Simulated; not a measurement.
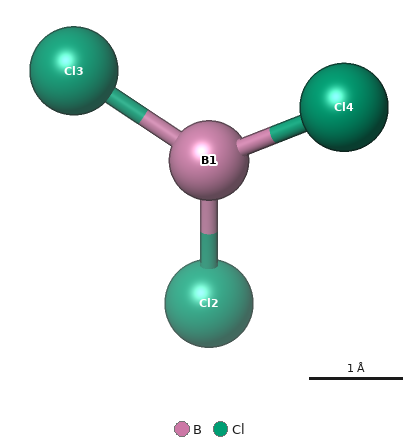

**Figure 1.** The structure as given in the input (ball-and-stick view, seen at a tilt; atoms are numbered from 1 in the order of the input).

**Run report: BCl3, molecular dynamics (part 1 of 6)**

System: BCl3.
Method: RKS BLYP-D4/def2-SVP.

It belongs to a series of runs on one base structure; here: dynamics from the start. Figures and captions count atoms from 1; the log counts them from 0 in places.

Input file:
```yaml
crystal:
  periodic: [false, false, false]
  atoms:
    - { symbol: B, position_ang: [0.0, 0.0, -5.0e-06] }
    - { symbol: Cl, position_ang: [0.0, 0.0, 1.762158] }
    - { symbol: Cl, position_ang: [1.526073, 0.0, -0.881076] }
    - { symbol: Cl, position_ang: [-1.526073, 0.0, -0.881076] }
basis:
  gaussian: { orbitals: def2-SVP }
hamiltonian:
  xc: blyp
  dispersion: d4
md:
  timestep: 2.0
  n_steps: 300
  ensemble: nvt_langevin
  temperature: 1500.0
  initial_velocities: maxwell_boltzmann
  seed: 222302
  friction: 0.005
```

Launched with:
```bash
dft run input.yaml --threads 1 --pin off --max-ram 2048MiB --backend cpu --events-out ev --progress --plain --runs-dir out
```

The program's output:
```
Engine: dft, x86_64-unknown-linux-gnu
Functional definition: BLYP
  parameter beta = 0.0042
  parameter a = 0.04918
  parameter b = 0.132
  parameter c = 0.2533
  parameter d = 0.349
  exchange = b88_x(beta = beta)
  correlation = lyp_c(a = a, b = b, c = c, d = d)
739 factors; their error is unknown
mean field evaluation 1: about -38234.0992 eV, gradient 1.4e1 eV
mean field evaluation 2: about -38233.8655 eV, gradient 1.7e1 eV
mean field evaluation 4: about -38234.6254 eV, gradient 2.2e-1 eV
mean field evaluation 8: about -38234.5843 eV, gradient 7.4e-2 eV
mean field -38234.58435141 eV, -1405.0950585822 hartree, gradient 4.4e-5 eV, S^2 0.000000; 0 other end points of the search recorded, 0 dependent functions left out
the calculation of the forces begins
reference -38234.58461274 eV, -1405.0950681859 hartree; 28, 28 occupied and 40, 40 virtual orbitals, 739 factors
md step     0: t =     0.00 fs  T =  1125.0 K  F+E_penalty+E_count = -38234.88398976 eV  E_kin = 0.581670 eV  (24 SCF iters)
these checks for a lower state are left out or cut short: starts, cluster_reference, orbital_swaps, neighbouring_geometries, increment
739 factors; their error is unknown
mean field evaluation 16: about -38234.5901 eV, gradient 2.5e0 eV
mean field -38234.56400330 eV, -1405.0943108028 hartree, gradient 2.3e-5 eV, S^2 0.000000; 0 other end points of the search recorded, 0 dependent functions left out
the calculation of the forces begins
reference -38234.56426513 eV, -1405.0943204251 hartree; 28, 28 occupied and 40, 40 virtual orbitals, 739 factors
md step     1: t =     2.00 fs  T =  1177.8 K  F+E_penalty+E_count = -38234.86160503 eV  E_kin = 0.608979 eV  (25 SCF iters, 3 dispersion substeps)
[... from here on the SCF iterations and repeated set-up lines of each step are left out, up to the last step ...]
md step     2: t =     4.00 fs  T =  1087.9 K  F+E_penalty+E_count = -38234.80402209 eV  E_kin = 0.562479 eV  (25 SCF iters, 3 dispersion substeps)
md step     3: t =     6.00 fs  T =  1152.1 K  F+E_penalty+E_count = -38234.73051686 eV  E_kin = 0.595661 eV  (24 SCF iters, 3 dispersion substeps)
md step     4: t =     8.00 fs  T =   908.8 K  F+E_penalty+E_count = -38234.65913566 eV  E_kin = 0.469906 eV  (25 SCF iters, 3 dispersion substeps)
md step     5: t =    10.00 fs  T =   727.0 K  F+E_penalty+E_count = -38234.60144763 eV  E_kin = 0.375896 eV  (24 SCF iters, 3 dispersion substeps)
md step     6: t =    12.00 fs  T =   503.3 K  F+E_penalty+E_count = -38234.55828719 eV  E_kin = 0.260227 eV  (24 SCF iters, 3 dispersion substeps)
md step     7: t =    14.00 fs  T =   527.6 K  F+E_penalty+E_count = -38234.52971429 eV  E_kin = 0.272767 eV  (24 SCF iters, 3 dispersion substeps)
md step     8: t =    16.00 fs  T =   560.7 K  F+E_penalty+E_count = -38234.50063350 eV  E_kin = 0.289919 eV  (24 SCF iters, 3 dispersion substeps)
md step     9: t =    18.00 fs  T =   530.5 K  F+E_penalty+E_count = -38234.46629835 eV  E_kin = 0.274289 eV  (24 SCF iters, 3 dispersion substeps)
md step    10: t =    20.00 fs  T =   421.9 K  F+E_penalty+E_count = -38234.43588619 eV  E_kin = 0.218118 eV  (24 SCF iters, 3 dispersion substeps)
md step    11: t =    22.00 fs  T =   378.8 K  F+E_penalty+E_count = -38234.41872068 eV  E_kin = 0.195876 eV  (24 SCF iters, 3 dispersion substeps)
md step    12: t =    24.00 fs  T =   418.4 K  F+E_penalty+E_count = -38234.42206655 eV  E_kin = 0.216322 eV  (24 SCF iters, 3 dispersion substeps)
md step    13: t =    26.00 fs  T =   583.4 K  F+E_penalty+E_count = -38234.45060544 eV  E_kin = 0.301659 eV  (24 SCF iters, 3 dispersion substeps)
md step    14: t =    28.00 fs  T =   757.6 K  F+E_penalty+E_count = -38234.50801722 eV  E_kin = 0.391724 eV  (25 SCF iters, 3 dispersion substeps)
md step    15: t =    30.00 fs  T =   927.6 K  F+E_penalty+E_count = -38234.58384080 eV  E_kin = 0.479585 eV  (24 SCF iters, 3 dispersion substeps)
md step    16: t =    32.00 fs  T =  1212.9 K  F+E_penalty+E_count = -38234.65974127 eV  E_kin = 0.627122 eV  (24 SCF iters, 3 dispersion substeps)
md step    17: t =    34.00 fs  T =  1347.2 K  F+E_penalty+E_count = -38234.72376007 eV  E_kin = 0.696532 eV  (24 SCF iters, 3 dispersion substeps)
md step    18: t =    36.00 fs  T =  1300.2 K  F+E_penalty+E_count = -38234.77112421 eV  E_kin = 0.672237 eV  (25 SCF iters, 3 dispersion substeps)
md step    19: t =    38.00 fs  T =  1487.0 K  F+E_penalty+E_count = -38234.78995072 eV  E_kin = 0.768832 eV  (24 SCF iters, 3 dispersion substeps)
md step    20: t =    40.00 fs  T =  1334.1 K  F+E_penalty+E_count = -38234.76414524 eV  E_kin = 0.689758 eV  (25 SCF iters, 3 dispersion substeps)
md step    21: t =    42.00 fs  T =  1137.8 K  F+E_penalty+E_count = -38234.68986446 eV  E_kin = 0.588303 eV  (24 SCF iters, 3 dispersion substeps)
md step    22: t =    44.00 fs  T =   988.5 K  F+E_penalty+E_count = -38234.56928209 eV  E_kin = 0.511075 eV  (24 SCF iters, 3 dispersion substeps)
md step    23: t =    46.00 fs  T =   713.4 K  F+E_penalty+E_count = -38234.42459033 eV  E_kin = 0.368881 eV  (24 SCF iters, 3 dispersion substeps)
md step    24: t =    48.00 fs  T =   535.8 K  F+E_penalty+E_count = -38234.31030028 eV  E_kin = 0.277008 eV  (24 SCF iters, 3 dispersion substeps)
md step    25: t =    50.00 fs  T =   308.7 K  F+E_penalty+E_count = -38234.25055971 eV  E_kin = 0.159618 eV  (23 SCF iters, 3 dispersion substeps)
md step    26: t =    52.00 fs  T =   341.1 K  F+E_penalty+E_count = -38234.25367209 eV  E_kin = 0.176344 eV  (24 SCF iters, 3 dispersion substeps)
md step    27: t =    54.00 fs  T =   371.4 K  F+E_penalty+E_count = -38234.28724037 eV  E_kin = 0.192023 eV  (24 SCF iters, 3 dispersion substeps)
md step    28: t =    56.00 fs  T =   397.7 K  F+E_penalty+E_count = -38234.30393292 eV  E_kin = 0.205621 eV  (24 SCF iters, 3 dispersion substeps)
md step    29: t =    58.00 fs  T =   355.7 K  F+E_penalty+E_count = -38234.30168802 eV  E_kin = 0.183926 eV  (24 SCF iters, 3 dispersion substeps)
md step    30: t =    60.00 fs  T =   357.9 K  F+E_penalty+E_count = -38234.30961635 eV  E_kin = 0.185069 eV  (24 SCF iters, 3 dispersion substeps)
md step    31: t =    62.00 fs  T =   451.4 K  F+E_penalty+E_count = -38234.33830682 eV  E_kin = 0.233391 eV  (24 SCF iters, 3 dispersion substeps)
md step    32: t =    64.00 fs  T =   554.3 K  F+E_penalty+E_count = -38234.39789427 eV  E_kin = 0.286582 eV  (24 SCF iters, 3 dispersion substeps)
md step    33: t =    66.00 fs  T =   724.2 K  F+E_penalty+E_count = -38234.49745047 eV  E_kin = 0.374462 eV  (24 SCF iters, 3 dispersion substeps)
md step    34: t =    68.00 fs  T =  1108.8 K  F+E_penalty+E_count = -38234.62659097 eV  E_kin = 0.573276 eV  (24 SCF iters, 3 dispersion substeps)
md step    35: t =    70.00 fs  T =  1273.7 K  F+E_penalty+E_count = -38234.74921511 eV  E_kin = 0.658545 eV  (24 SCF iters, 3 dispersion substeps)
md step    36: t =    72.00 fs  T =  1165.4 K  F+E_penalty+E_count = -38234.82417208 eV  E_kin = 0.602578 eV  (25 SCF iters, 3 dispersion substeps)
md step    37: t =    74.00 fs  T =  1144.8 K  F+E_penalty+E_count = -38234.84841927 eV  E_kin = 0.591882 eV  (25 SCF iters, 3 dispersion substeps)
md step    38: t =    76.00 fs  T =  1152.6 K  F+E_penalty+E_count = -38234.82793845 eV  E_kin = 0.595945 eV  (25 SCF iters, 3 dispersion substeps)
md step    39: t =    78.00 fs  T =   999.7 K  F+E_penalty+E_count = -38234.77309954 eV  E_kin = 0.516895 eV  (24 SCF iters, 3 dispersion substeps)
md step    40: t =    80.00 fs  T =   832.2 K  F+E_penalty+E_count = -38234.70753401 eV  E_kin = 0.430297 eV  (23 SCF iters, 3 dispersion substeps)
md step    41: t =    82.00 fs  T =   820.4 K  F+E_penalty+E_count = -38234.65231361 eV  E_kin = 0.424191 eV  (25 SCF iters, 3 dispersion substeps)
md step    42: t =    84.00 fs  T =   820.7 K  F+E_penalty+E_count = -38234.61726593 eV  E_kin = 0.424332 eV  (24 SCF iters, 3 dispersion substeps)
md step    43: t =    86.00 fs  T =   820.7 K  F+E_penalty+E_count = -38234.59776117 eV  E_kin = 0.424320 eV  (24 SCF iters, 3 dispersion substeps)
md step    44: t =    88.00 fs  T =   787.6 K  F+E_penalty+E_count = -38234.57839602 eV  E_kin = 0.407216 eV  (24 SCF iters, 3 dispersion substeps)
md step    45: t =    90.00 fs  T =   852.2 K  F+E_penalty+E_count = -38234.54412070 eV  E_kin = 0.440606 eV  (25 SCF iters, 3 dispersion substeps)
md step    46: t =    92.00 fs  T =   770.6 K  F+E_penalty+E_count = -38234.49283093 eV  E_kin = 0.398420 eV  (24 SCF iters, 3 dispersion substeps)
md step    47: t =    94.00 fs  T =   696.3 K  F+E_penalty+E_count = -38234.43943180 eV  E_kin = 0.360022 eV  (24 SCF iters, 3 dispersion substeps)
md step    48: t =    96.00 fs  T =   604.7 K  F+E_penalty+E_count = -38234.38303321 eV  E_kin = 0.312667 eV  (24 SCF iters, 3 dispersion substeps)
md step    49: t =    98.00 fs  T =   481.8 K  F+E_penalty+E_count = -38234.32397920 eV  E_kin = 0.249114 eV  (25 SCF iters, 3 dispersion substeps)
md step    50: t =   100.00 fs  T =   447.9 K  F+E_penalty+E_count = -38234.26481447 eV  E_kin = 0.231607 eV  (25 SCF iters, 3 dispersion substeps)
md step    51: t =   102.00 fs  T =   410.4 K  F+E_penalty+E_count = -38234.21691135 eV  E_kin = 0.212195 eV  (25 SCF iters, 3 dispersion substeps)
md step    52: t =   104.00 fs  T =   471.2 K  F+E_penalty+E_count = -38234.19707138 eV  E_kin = 0.243611 eV  (25 SCF iters, 3 dispersion substeps)
md step    53: t =   106.00 fs  T =   630.1 K  F+E_penalty+E_count = -38234.21155928 eV  E_kin = 0.325796 eV  (25 SCF iters, 3 dispersion substeps)
md step    54: t =   108.00 fs  T =   952.9 K  F+E_penalty+E_count = -38234.26974749 eV  E_kin = 0.492669 eV  (25 SCF iters, 3 dispersion substeps)
md step    55: t =   110.00 fs  T =  1086.0 K  F+E_penalty+E_count = -38234.35852447 eV  E_kin = 0.561493 eV  (25 SCF iters, 3 dispersion substeps)
md step    56: t =   112.00 fs  T =  1165.1 K  F+E_penalty+E_count = -38234.45661159 eV  E_kin = 0.602384 eV  (24 SCF iters, 3 dispersion substeps)
md step    57: t =   114.00 fs  T =  1216.6 K  F+E_penalty+E_count = -38234.54898605 eV  E_kin = 0.629008 eV  (24 SCF iters, 3 dispersion substeps)
md step    58: t =   116.00 fs  T =  1202.0 K  F+E_penalty+E_count = -38234.61303726 eV  E_kin = 0.621501 eV  (23 SCF iters, 3 dispersion substeps)
md step    59: t =   118.00 fs  T =  1262.6 K  F+E_penalty+E_count = -38234.64080850 eV  E_kin = 0.652836 eV  (25 SCF iters, 3 dispersion substeps)
md step    60: t =   120.00 fs  T =  1198.9 K  F+E_penalty+E_count = -38234.61814252 eV  E_kin = 0.619897 eV  (23 SCF iters, 3 dispersion substeps)
md step    61: t =   122.00 fs  T =   914.8 K  F+E_penalty+E_count = -38234.53556656 eV  E_kin = 0.472969 eV  (24 SCF iters, 3 dispersion substeps)
md step    62: t =   124.00 fs  T =   716.9 K  F+E_penalty+E_count = -38234.40704032 eV  E_kin = 0.370684 eV  (24 SCF iters, 3 dispersion substeps)
md step    63: t =   126.00 fs  T =   443.9 K  F+E_penalty+E_count = -38234.28497946 eV  E_kin = 0.229523 eV  (24 SCF iters, 3 dispersion substeps)
md step    64: t =   128.00 fs  T =   538.0 K  F+E_penalty+E_count = -38234.23429970 eV  E_kin = 0.278178 eV  (25 SCF iters, 3 dispersion substeps)
md step    65: t =   130.00 fs  T =   743.1 K  F+E_penalty+E_count = -38234.28419336 eV  E_kin = 0.384224 eV  (25 SCF iters, 3 dispersion substeps)
md step    66: t =   132.00 fs  T =   734.2 K  F+E_penalty+E_count = -38234.41221428 eV  E_kin = 0.379623 eV  (23 SCF iters, 3 dispersion substeps)
md step    67: t =   134.00 fs  T =   987.3 K  F+E_penalty+E_count = -38234.55468277 eV  E_kin = 0.510486 eV  (23 SCF iters, 3 dispersion substeps)
md step    68: t =   136.00 fs  T =  1122.8 K  F+E_penalty+E_count = -38234.65627962 eV  E_kin = 0.580518 eV  (24 SCF iters, 3 dispersion substeps)
md step    69: t =   138.00 fs  T =  1261.7 K  F+E_penalty+E_count = -38234.67919019 eV  E_kin = 0.652332 eV  (24 SCF iters, 3 dispersion substeps)
md step    70: t =   140.00 fs  T =  1344.0 K  F+E_penalty+E_count = -38234.61119586 eV  E_kin = 0.694917 eV  (24 SCF iters, 3 dispersion substeps)
md step    71: t =   142.00 fs  T =  1247.2 K  F+E_penalty+E_count = -38234.48771845 eV  E_kin = 0.644828 eV  (25 SCF iters, 3 dispersion substeps)
md step    72: t =   144.00 fs  T =   975.2 K  F+E_penalty+E_count = -38234.38657257 eV  E_kin = 0.504199 eV  (25 SCF iters, 3 dispersion substeps)
md step    73: t =   146.00 fs  T =  1033.2 K  F+E_penalty+E_count = -38234.37825982 eV  E_kin = 0.534194 eV  (25 SCF iters, 3 dispersion substeps)
md step    74: t =   148.00 fs  T =  1228.7 K  F+E_penalty+E_count = -38234.45814515 eV  E_kin = 0.635264 eV  (25 SCF iters, 3 dispersion substeps)
md step    75: t =   150.00 fs  T =  1394.4 K  F+E_penalty+E_count = -38234.56115405 eV  E_kin = 0.720951 eV  (25 SCF iters, 3 dispersion substeps)
md step    76: t =   152.00 fs  T =  1596.0 K  F+E_penalty+E_count = -38234.63090812 eV  E_kin = 0.825180 eV  (23 SCF iters, 3 dispersion substeps)
md step    77: t =   154.00 fs  T =  1533.9 K  F+E_penalty+E_count = -38234.63613352 eV  E_kin = 0.793067 eV  (23 SCF iters, 3 dispersion substeps)
md step    78: t =   156.00 fs  T =  1440.2 K  F+E_penalty+E_count = -38234.56745465 eV  E_kin = 0.744634 eV  (23 SCF iters, 3 dispersion substeps)
md step    79: t =   158.00 fs  T =  1077.4 K  F+E_penalty+E_count = -38234.43713322 eV  E_kin = 0.557040 eV  (24 SCF iters, 3 dispersion substeps)
md step    80: t =   160.00 fs  T =   809.1 K  F+E_penalty+E_count = -38234.30955812 eV  E_kin = 0.418332 eV  (24 SCF iters, 3 dispersion substeps)
md step    81: t =   162.00 fs  T =   731.2 K  F+E_penalty+E_count = -38234.24419377 eV  E_kin = 0.378077 eV  (24 SCF iters, 3 dispersion substeps)
md step    82: t =   164.00 fs  T =   755.4 K  F+E_penalty+E_count = -38234.26881127 eV  E_kin = 0.390548 eV  (24 SCF iters, 3 dispersion substeps)
md step    83: t =   166.00 fs  T =  1058.9 K  F+E_penalty+E_count = -38234.37219498 eV  E_kin = 0.547506 eV  (24 SCF iters, 3 dispersion substeps)
md step    84: t =   168.00 fs  T =  1247.8 K  F+E_penalty+E_count = -38234.47389856 eV  E_kin = 0.645162 eV  (24 SCF iters, 3 dispersion substeps)
md step    85: t =   170.00 fs  T =  1284.5 K  F+E_penalty+E_count = -38234.50536860 eV  E_kin = 0.664159 eV  (24 SCF iters, 3 dispersion substeps)
md step    86: t =   172.00 fs  T =  1332.7 K  F+E_penalty+E_count = -38234.46048503 eV  E_kin = 0.689048 eV  (24 SCF iters, 3 dispersion substeps)
md step    87: t =   174.00 fs  T =  1032.1 K  F+E_penalty+E_count = -38234.36991620 eV  E_kin = 0.533638 eV  (24 SCF iters, 3 dispersion substeps)
md step    88: t =   176.00 fs  T =   868.1 K  F+E_penalty+E_count = -38234.28817402 eV  E_kin = 0.448863 eV  (24 SCF iters, 3 dispersion substeps)
md step    89: t =   178.00 fs  T =   903.9 K  F+E_penalty+E_count = -38234.25909534 eV  E_kin = 0.467335 eV  (24 SCF iters, 3 dispersion substeps)
md step    90: t =   180.00 fs  T =   934.9 K  F+E_penalty+E_count = -38234.29378477 eV  E_kin = 0.483361 eV  (25 SCF iters, 3 dispersion substeps)
md step    91: t =   182.00 fs  T =  1184.1 K  F+E_penalty+E_count = -38234.37725711 eV  E_kin = 0.612239 eV  (25 SCF iters, 3 dispersion substeps)
md step    92: t =   184.00 fs  T =  1458.7 K  F+E_penalty+E_count = -38234.47433628 eV  E_kin = 0.754190 eV  (23 SCF iters, 3 dispersion substeps)
md step    93: t =   186.00 fs  T =  1688.7 K  F+E_penalty+E_count = -38234.56585843 eV  E_kin = 0.873145 eV  (23 SCF iters, 3 dispersion substeps)
md step    94: t =   188.00 fs  T =  1715.1 K  F+E_penalty+E_count = -38234.63733097 eV  E_kin = 0.886777 eV  (24 SCF iters, 3 dispersion substeps)
md step    95: t =   190.00 fs  T =  1714.7 K  F+E_penalty+E_count = -38234.67669256 eV  E_kin = 0.886592 eV  (24 SCF iters, 3 dispersion substeps)
md step    96: t =   192.00 fs  T =  1801.0 K  F+E_penalty+E_count = -38234.69203938 eV  E_kin = 0.931164 eV  (23 SCF iters, 3 dispersion substeps)
md step    97: t =   194.00 fs  T =  1567.1 K  F+E_penalty+E_count = -38234.67103633 eV  E_kin = 0.810241 eV  (23 SCF iters, 3 dispersion substeps)
md step    98: t =   196.00 fs  T =  1423.5 K  F+E_penalty+E_count = -38234.59200431 eV  E_kin = 0.736024 eV  (25 SCF iters, 3 dispersion substeps)
md step    99: t =   198.00 fs  T =  1074.8 K  F+E_penalty+E_count = -38234.47560166 eV  E_kin = 0.555718 eV  (24 SCF iters, 3 dispersion substeps)
md step   100: t =   200.00 fs  T =   835.1 K  F+E_penalty+E_count = -38234.38776777 eV  E_kin = 0.431784 eV  (24 SCF iters, 3 dispersion substeps)
md step   101: t =   202.00 fs  T =   941.9 K  F+E_penalty+E_count = -38234.36004625 eV  E_kin = 0.486986 eV  (25 SCF iters, 3 dispersion substeps)
md step   102: t =   204.00 fs  T =   915.8 K  F+E_penalty+E_count = -38234.39707939 eV  E_kin = 0.473499 eV  (25 SCF iters, 3 dispersion substeps)
md step   103: t =   206.00 fs  T =  1183.9 K  F+E_penalty+E_count = -38234.46844556 eV  E_kin = 0.612115 eV  (25 SCF iters, 3 dispersion substeps)
md step   104: t =   208.00 fs  T =  1348.5 K  F+E_penalty+E_count = -38234.52819639 eV  E_kin = 0.697229 eV  (24 SCF iters, 3 dispersion substeps)
md step   105: t =   210.00 fs  T =  1415.2 K  F+E_penalty+E_count = -38234.52886073 eV  E_kin = 0.731737 eV  (23 SCF iters, 3 dispersion substeps)
md step   106: t =   212.00 fs  T =  1185.9 K  F+E_penalty+E_count = -38234.44686311 eV  E_kin = 0.613183 eV  (25 SCF iters, 3 dispersion substeps)
md step   107: t =   214.00 fs  T =   885.0 K  F+E_penalty+E_count = -38234.32038538 eV  E_kin = 0.457563 eV  (25 SCF iters, 3 dispersion substeps)
md step   108: t =   216.00 fs  T =   698.4 K  F+E_penalty+E_count = -38234.22774536 eV  E_kin = 0.361123 eV  (25 SCF iters, 3 dispersion substeps)
md step   109: t =   218.00 fs  T =   882.0 K  F+E_penalty+E_count = -38234.23205460 eV  E_kin = 0.456023 eV  (25 SCF iters, 3 dispersion substeps)
md step   110: t =   220.00 fs  T =  1040.9 K  F+E_penalty+E_count = -38234.32713595 eV  E_kin = 0.538209 eV  (24 SCF iters, 3 dispersion substeps)
md step   111: t =   222.00 fs  T =  1232.8 K  F+E_penalty+E_count = -38234.46181716 eV  E_kin = 0.637399 eV  (25 SCF iters, 3 dispersion substeps)
md step   112: t =   224.00 fs  T =  1559.4 K  F+E_penalty+E_count = -38234.59115721 eV  E_kin = 0.806282 eV  (25 SCF iters, 3 dispersion substeps)
md step   113: t =   226.00 fs  T =  1706.3 K  F+E_penalty+E_count = -38234.67960922 eV  E_kin = 0.882230 eV  (25 SCF iters, 3 dispersion substeps)
md step   114: t =   228.00 fs  T =  1706.0 K  F+E_penalty+E_count = -38234.70954027 eV  E_kin = 0.882088 eV  (24 SCF iters, 3 dispersion substeps)
```

Timing: the BLYP-D4/def2-SVP dynamics run behind this (4 atoms in its input) took 3.6 min of wall time on one thread of Intel Xeon 6975P-C (Granite Rapids), with a peak memory of 0.12 GiB. The host was shared, and the program was a development build.
